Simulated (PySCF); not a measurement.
## C$_{13}$H$_{22}$O$_{6}$: NMR shielding calculation

System: C$_{13}$H$_{22}$O$_{6}$.
Method: GIAO WP04/6-31G* NMR shielding, non-relativistic, gas phase (PySCF 2.14.0).

The geometry comes from this level: GFN2-xTB. Figures and captions count atoms from 1; the log counts them from 0 in places.

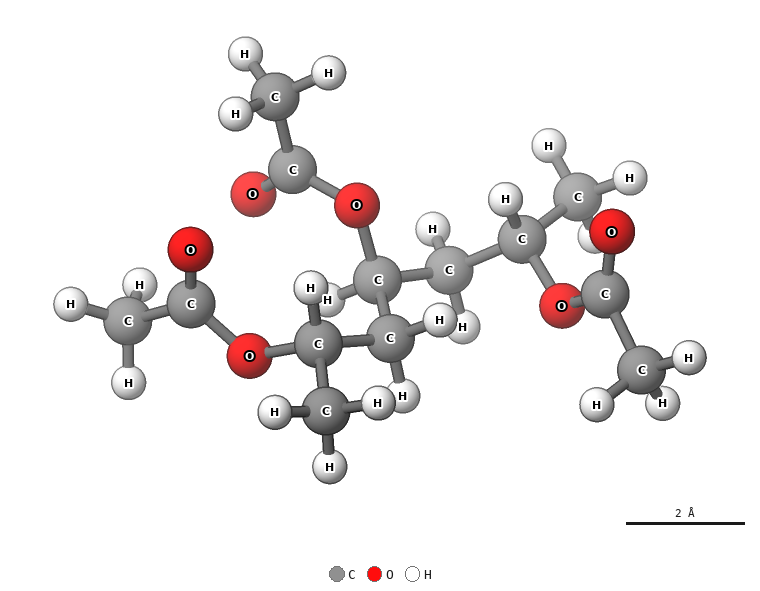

*The structure (ball-and-stick view, seen at a tilt).*

Bond lengths as drawn: C–C 1.50 to 1.53 Å, C–H 1.09 to 1.10 Å and C–O 1.20 to 1.44 Å.

The input
```
{"job": {"xc": "WP04", "basis": "6-31G*", "kind": "nmr", "pop": false}, "charge": 0, "multiplicity": 1}
C     -4.435393    -0.779461    -0.669619
C     -3.436474    -0.489210     0.412323
O     -3.517605     0.415428     1.203333
O     -2.417719    -1.354417     0.367609
C     -1.309614    -1.142216     1.253465
C     -1.228198    -2.305164     2.233850
C     -0.026577    -1.010055     0.424666
C     -0.185052     0.002254    -0.710843
C      1.088000     0.211623    -1.536910
C      2.270836     0.746725    -0.728429
C      3.265099     1.504797    -1.602680
O      2.932968    -0.383678    -0.135770
C      3.580750    -0.194375     1.016647
C      4.192634    -1.485302     1.498213
O      3.641318     0.857744     1.595015
O     -0.596741     1.253527    -0.148228
C     -1.672532     1.852995    -0.672617
C     -2.047431     3.069376     0.119622
O     -2.263106     1.440890    -1.638268
H     -4.180735    -0.143697    -1.517668
H     -5.434277    -0.521563    -0.331144
H     -4.379174    -1.819957    -0.972441
H     -1.492693    -0.206217     1.796116
H     -2.138697    -2.358524     2.825399
H     -0.383156    -2.165849     2.901839
H     -1.107434    -3.240483     1.692677
H      0.770817    -0.694687     1.095333
H      0.234192    -1.974708    -0.011596
H     -0.981243    -0.336522    -1.387641
H      0.856354     0.922982    -2.330847
H      1.376109    -0.735040    -1.994593
H      1.918706     1.402373     0.077551
H      2.788993     2.379211    -2.036366
H      3.628136     0.860541    -2.400296
H      4.108980     1.831119    -0.999404
H      4.622161    -2.027634     0.661391
H      3.411534    -2.099795     1.941562
H      4.948396    -1.274150     2.248174
H     -2.521432     3.802680    -0.525518
H     -2.766801     2.748269     0.872961
H     -1.176085     3.484521     0.615671
```

The first line tells a small driver script what to run in PySCF; the rest is the geometry in Å.

Hardware: 1 CPU thread, shared host.

Launch command:
```bash
OMP_NUM_THREADS=1 python <driver script> task.json out
```

Output
```
coarse grid: 34280 points
cycle   1  E = -980.9215389581  dE =  2.874e+00  |g| = 2.095e+00  |ddm| = 6.119e+00
cycle   2  E = -978.9857952449  dE =  1.936e+00  |g| = 3.726e+00  |ddm| = 4.512e+00
cycle   3  E = -981.6377621043  dE = -2.652e+00  |g| = 8.144e-01  |ddm| = 3.458e+00
cycle   4  E = -981.7702357650  dE = -1.325e-01  |g| = 2.488e-01  |ddm| = 8.016e-01
cycle   5  E = -981.7798275364  dE = -9.592e-03  |g| = 9.594e-02  |ddm| = 2.215e-01
cycle   6  E = -981.7818512195  dE = -2.024e-03  |g| = 1.523e-02  |ddm| = 8.061e-02
cycle   7  E = -981.7818839366  dE = -3.272e-05  |g| = 9.785e-03  |ddm| = 1.738e-02
cycle   8  E = -981.7819011305  dE = -1.719e-05  |g| = 2.854e-03  |ddm| = 8.416e-03
cycle   9  E = -981.7819027765  dE = -1.646e-06  |g| = 5.292e-04  |ddm| = 2.732e-03
final grid: 331136 points
cycle  10  E = -981.5626181709  dE = -1.212e-04  |g| = 1.634e-02  |ddm| = 5.862e-02
cycle  11  E = -981.5625575842  dE =  6.059e-05  |g| = 2.375e-02  |ddm| = 3.233e-02
cycle  12  E = -981.5626803922  dE = -1.228e-04  |g| = 4.369e-03  |ddm| = 1.911e-02
cycle  13  E = -981.5626839518  dE = -3.560e-06  |g| = 9.449e-04  |ddm| = 3.497e-03
cycle  14  E = -981.5626841039  dE = -1.521e-07  |g| = 3.331e-04  |ddm| = 9.254e-04
cycle  15  E = -981.5626841243  dE = -2.036e-08  |g| = 9.177e-05  |ddm| = 3.184e-04
cycle  16  E = -981.5626841261  dE = -1.787e-09  |g| = 2.732e-05  |ddm| = 9.992e-05
cycle  17  E = -981.5626841262  dE = -1.100e-10  |g| = 1.689e-05  |ddm| = 3.137e-05
```

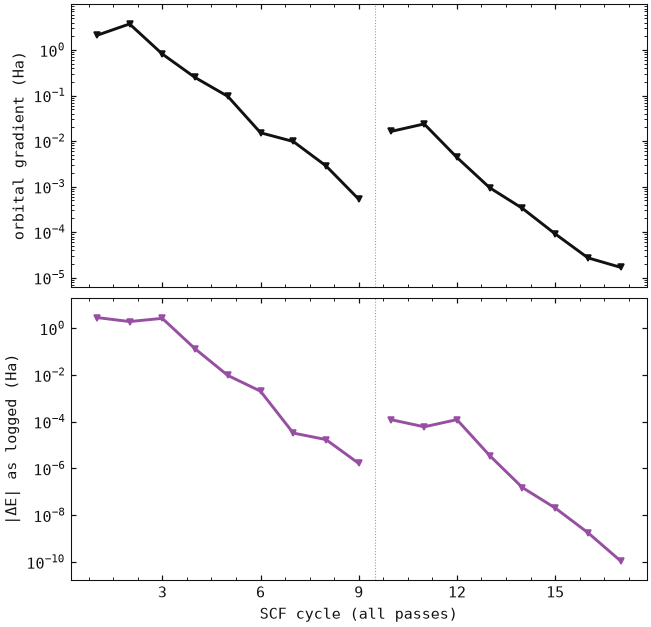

*Convergence of the self-consistent field: orbital gradient and size of the energy change against the SCF cycle. The dotted line marks the change from a coarse to the final integration grid.*

The first 9 cycles use a coarse grid, the final grid takes over at cycle 10, and the field converges after 17 cycles in all.

```
converged SCF energy = -981.5626841262

GIAO shielding tensors (ppm)
atom      isotropic    diamagn.    paramagn.     s11        s22        s33       span
  0 C      163.530     254.731     -91.201    145.697    154.739    190.153     44.457
  1 C       25.346     247.706    -222.360    -63.236     56.387     82.888    146.123
  2 O      -33.413     407.197    -440.610   -279.534   -145.612    324.906    604.440
  3 O      123.966     407.071    -283.104    -29.605    197.000    204.504    234.108
  4 C      120.169     253.983    -133.814     79.970    124.224    156.313     76.343
  5 C      164.095     252.751     -88.655    149.185    158.656    184.446     35.261
  6 C      145.978     260.324    -114.347    128.428    144.983    164.523     36.095
  7 C      118.051     253.698    -135.647     83.213    122.360    148.580     65.367
  8 C      146.061     255.268    -109.208    138.290    139.814    160.078     21.787
  9 C      117.338     253.389    -136.051     81.164    117.538    153.313     72.149
 10 C      163.789     250.869     -87.080    143.646    163.551    184.171     40.525
 11 O      117.650     407.014    -289.365    -36.672    186.078    203.543    240.214
 12 C       27.659     248.457    -220.798    -61.119     62.224     81.871    142.990
 13 C      163.724     253.368     -89.644    144.212    157.287    189.673     45.461
 14 O      -59.932     404.914    -464.846   -316.877   -173.304    310.385    627.262
 15 O      128.655     411.875    -283.219    -30.698    199.578    217.085    247.784
 16 C       25.074     252.636    -227.562    -64.212     56.763     82.671    146.884
 17 C      163.595     257.523     -93.928    145.822    154.663    190.299     44.477
 18 O      -35.304     407.184    -442.488   -278.737   -149.709    322.535    601.272
 19 H       30.125      32.365      -2.240     26.217     31.213     32.945      6.728
 20 H       30.994      25.690       5.304     27.324     29.301     36.357      9.033
 21 H       30.988      30.973       0.015     26.804     31.133     35.027      8.224
 22 H       27.088      40.121     -13.034     26.214     27.095     27.954      1.739
 23 H       31.350      30.757       0.593     26.934     29.762     37.353     10.419
 24 H       31.739      33.897      -2.158     27.397     30.708     37.113      9.715
 25 H       31.482      33.204      -1.722     28.524     29.789     36.134      7.609
 26 H       30.752      44.131     -13.379     24.785     30.747     36.724     11.939
 27 H       31.053      40.532      -9.479     27.038     32.195     33.924      6.886
 28 H       27.123      41.268     -14.145     25.635     26.584     29.150      3.515
 29 H       30.916      37.281      -6.365     25.622     32.954     34.171      8.550
 30 H       30.841      37.099      -6.258     27.751     30.568     34.205      6.454
 31 H       27.150      40.210     -13.061     24.972     26.357     30.121      5.149
 32 H       31.846      32.001      -0.155     27.678     30.454     37.406      9.728
 33 H       31.576      30.627       0.949     28.489     29.791     36.449      7.960
 34 H       31.105      29.717       1.388     26.490     30.499     36.325      9.835
 35 H       30.806      29.573       1.233     27.013     30.780     34.624      7.612
 36 H       30.728      34.190      -3.462     27.163     31.168     33.853      6.689
 37 H       30.910      26.029       4.880     27.187     29.374     36.168      8.982
 38 H       30.999      28.936       2.063     27.417     29.238     36.341      8.925
 39 H       30.016      32.349      -2.333     26.182     30.763     33.101      6.919
 40 H       30.914      34.961      -4.047     26.529     31.640     34.572      8.043
```

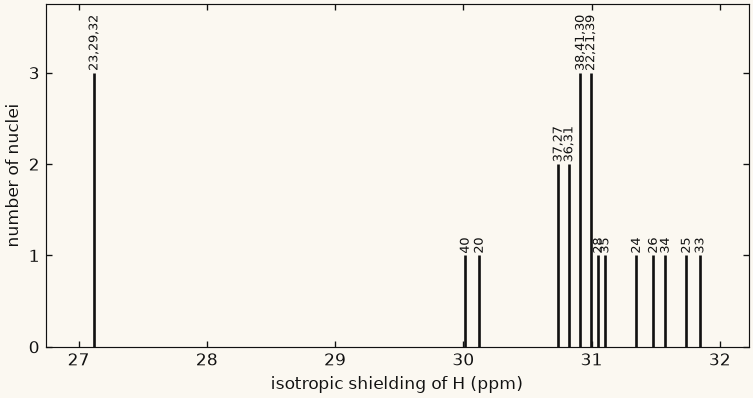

*Isotropic shieldings of the hydrogen nuclei in this fixed geometry, labelled by atom number; shielding grows to the right, so chemical shift grows to the left.*

The least shielded is H23 (27.1 ppm), the most shielded H33 (31.8 ppm).

Results in brief

| quantity | value |
| --- | --- |
| outcome | converged |
| total energy | −981.562684 hartree |
| HOMO | −8.72 eV |
| LUMO | −1.79 eV |
| dipole moment | 2.96 D |
| isotropic shielding, C | 25.1 to 164.1 ppm |
| isotropic shielding, O | −59.9 to 128.7 ppm |
| isotropic shielding, H | 27.1 to 31.8 ppm |
| wall time | 3.4 min |
| peak memory | 2.1 GiB |

Hardware: one thread of Arm Neoverse V2. The machine was shared with other jobs.
